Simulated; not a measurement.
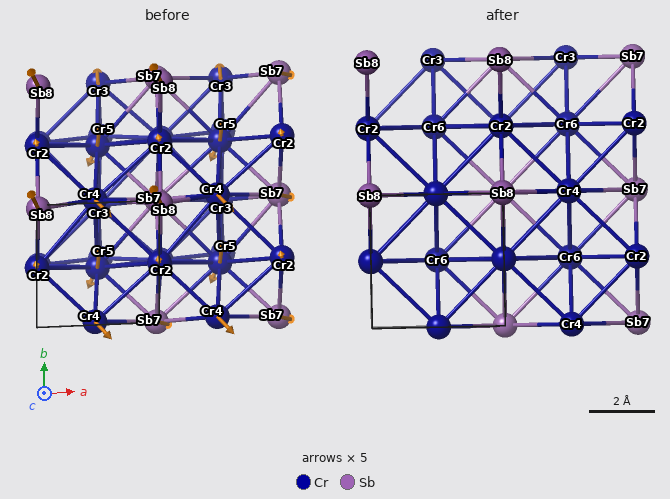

The structure of crystalline Cr3Sb (built on the Cu3Au (L1_2)_221 type) (coarse preliminary run) before (left) and after (right) a relaxation, at one scale. The orange arrows give the displacements (the part carried along by the change of the cell is left out), magnified 5 times.

Style: ball-and-stick. Shown: the cell of the calculation, repeated 2 × 2 × 1 with one cell outlined, along the c axis.

Level of theory: DFT PBE, scalar-relativistic, plane waves, PAW.

Input file:
```yaml
crystal:
  lattice:
    - [3.7844104908, 0.0791111775, -0.0107080501]
    - [0.0791111775, 3.7667628663, 0.0202020228]
    - [-0.0214161001, 0.0404040455, 7.5409733824]
  atoms:
    - { symbol: Cr, position: [0.0157607546, 0.5095626697, 0.2357312837], spin: 0.99 }
    - { symbol: Cr, position: [0.0026237247, 0.489362877, 0.7474083214], spin: 0.99 }
    - { symbol: Cr, position: [0.5012009478, -0.020688934, 0.2759556551], spin: 0.99 }
    - { symbol: Cr, position: [0.4749571073, 0.0272366107, 0.7451655721], spin: 0.99 }
    - { symbol: Cr, position: [0.5198226117, 0.5459772116, 0.0247776614], spin: 0.99 }
    - { symbol: Cr, position: [0.4959193048, 0.4703069272, 0.474557762], spin: 0.99 }
    - { symbol: Sb, position: [-0.0231211636, 0.0055593778, 0.525607116] }
    - { symbol: Sb, position: [0.0128367126, -0.0273167399, -0.0292033716] }
basis:
  ecutwfc: 420
kpoints:
  mp_grid: { grid: [6, 6, 4] }
hamiltonian:
  xc: pbe
scf:
  occupations: { method: gaussian, width: 0.1 }
output:
  forces: true
  stress: true
  eigenvalues: true
  populations: true
magnetization:
  spin_polarized: true
relax:
  adjacent_minimum: "off"
  f_tol: 0.015
  max_steps: 120
  cell: { stress_tol: 0.15 }
```

Run as
```bash
dft run input.yaml --threads 1 --pin off --max-ram 2560MiB --backend cpu --events-out ev --progress --plain --runs-dir out
```

> What changed between the two?

The run was cut off at its time limit before the relaxation converged, so the last structure is only a point on the way. After 7 accepted moves (8 points after the start) the energy has fallen by 2.395 eV per cell of the calculation. The largest force component goes from 3 to 0.042 eV/Å. The pressure goes from 21.30 to 0.03 GPa. At 1 point the geometry stayed and the basis and grid were re-selected for the new cell (energy shift of 40.6 meV per cell of the calculation at most each time). The largest move relative to the cell is that of Sb8, 0.24 Å along [−1 2 2]. By element the largest moves are Sb 0.24 Å, Cr 0.23 Å. Cell: a 3.785 → 4.109 Å (+8.6 %), b 3.768 → 4.109 Å (+9.0 %), c 7.541 → 7.258 Å (−3.8 %), α 89.4° → 90.0°, β 90.3° → 90.0°, γ 87.6° → 90.0°. Volume +14.0 %. Among the contacts that change: Cr2–Cr4 2.443 → 2.905 Å, Cr5–Sb8 2.480 → 2.906 Å, Cr6–Sb7 2.498 → 2.906 Å, Cr5–Sb8 (another image) 2.545 → 2.907 Å. The space group (tolerance 0.01 Å) goes from P1 (No. 1) to P4/mmm (No. 123). The program noted that the starting moments weren't kept.

The PBE cell relaxation behind this (8 atoms in its input) was stopped at its time limit after 17 min of wall time on one thread of Intel Xeon 6975P-C (Granite Rapids), with a peak memory of 1.3 GiB. The host was shared, so the time is rough. The program was a development build.
